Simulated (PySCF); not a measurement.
C$_{6}$H$_{8}$O$_{2}$

Input file:

```
{"job": {"kind": "nmr", "xc": "PBE0", "basis": "pcSseg-1"}, "charge": 0, "multiplicity": 1}
C     -2.003876     0.854695    -0.267628
C     -1.808266    -0.200237     0.813026
C     -0.762820    -1.245931     0.401709
C      0.541602    -0.648969     0.251835
C      1.619389    -0.123281     0.147827
C      2.880178     0.545496     0.010557
O      3.015890     1.699757    -0.304168
O      3.911511    -0.270208     0.282077
H     -1.065119     1.365120    -0.470428
H     -2.354010     0.397121    -1.190748
H     -2.737845     1.591792     0.048795
H     -1.486423     0.280630     1.738854
H     -2.753574    -0.711010     1.008256
H     -0.702885    -2.038323     1.153462
H     -1.047978    -1.700564    -0.551797
H      4.746628     0.212854     0.184444
```

Launched as:

```sh
OMP_NUM_THREADS=1 python probes_run.py task.json out
```

Geometry: GFN2-xTB.

Method: PySCF, PBE0/pcSseg-1, SCF density, gas phase, non-relativistic.

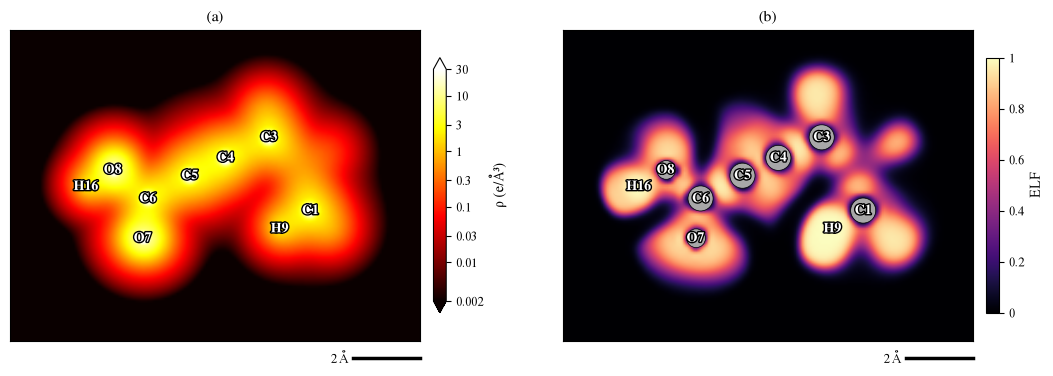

Figure 1. (a) total electron density; (b) electron localisation function on the plane of atoms C5, C6 and O8. Grey discs cover the atomic cores in the ELF map.

Describe what can be read from this map.

Answer.
- The section cuts through C, O and H sites.
- C–C (1.20 Å): ρ is about 2.7 e/Å³ halfway; the ELF peaks at about 0.85 between the atoms: a multiple bond.
- C–O (1.20 Å): ρ at the midpoint is about 3.3 e/Å³; the ELF peaks at about 0.85 between the atoms: a short, multiple covalent bond.
- O–H (0.97 Å): the density is about 3.7 e/Å³ at the midpoint; the ELF climbs to about 1 towards the hydrogen, as it does in any bond to H; a covalent bond by its length.
- C–O (1.34 Å): the density is about 2.4 e/Å³ at the midpoint; the ELF peaks at about 0.90 between the atoms, as expected for a shared but strongly polarised pair.
- C–H (1.09 Å): the density is about 2 e/Å³ at the midpoint; the ELF climbs to about 1 towards the hydrogen; a covalent bond by its length.
- The ELF also peaks beside O7 and O8, away from the bonds: lone-pair regions.

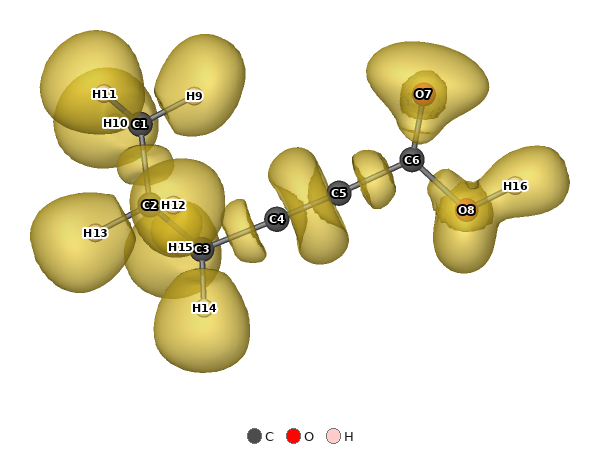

Figure 2. Isosurface of the electron localisation function at 0.75 (yellow), seen across its widest extent. Core shells and regions of very low density are left out.

Describe the localisation domains.

Answer. At this value the surface marks out five regions between bonded C–C atoms (shared pairs), seven regions around hydrogen nuclei, one region on O in which the atom's valence shell and bonds are merged and one joined region spread over several atoms (H, O), in which their bonds and any lone pairs are merged.

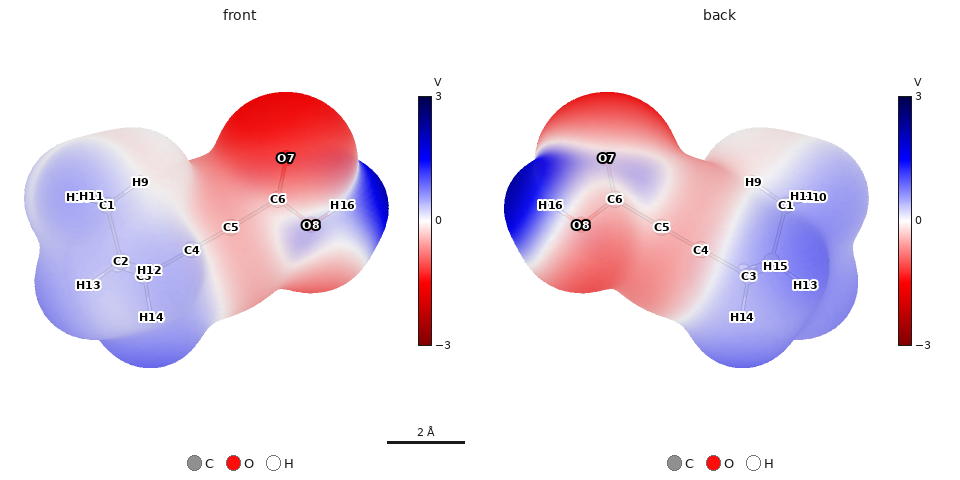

Figure 3. The molecular electrostatic potential painted on the density surface at 0.001 e/bohr³, seen from the front and from behind; the colour scale runs from red (negative) to blue (positive).

Where is the surface potential most negative and most positive?

Answer. The most negative region (about −1.6 V) lies over O7, the most positive (about +2.1 V) over H16. O7 is a likely acceptor of a hydrogen bond.

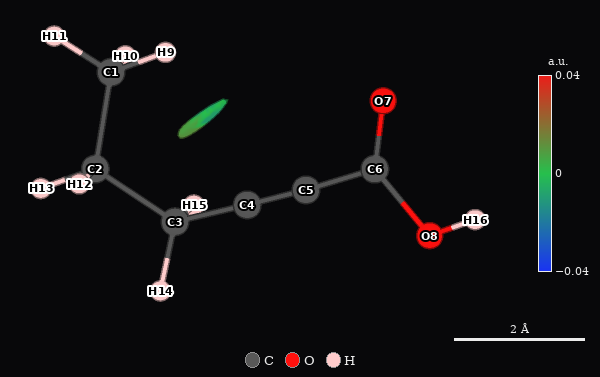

Figure 4. Non-covalent interaction (NCI) plot: the surface where the reduced density gradient is 0.6, for densities under 0.05 a.u., coloured by sign(λ₂)ρ; seen at a tilt.

Which non-covalent interactions does the plot reveal?

Answer. Near H9, C4 and C1: mostly steric crowding (olive to red).

Run time: the PBE0/pcSseg-1 NMR shielding run behind this (16 atoms in its input) took 28 s of wall time on one thread of Arm Neoverse V1, with a peak memory of 0.78 GiB. The host was shared with other jobs, which can slow a run.
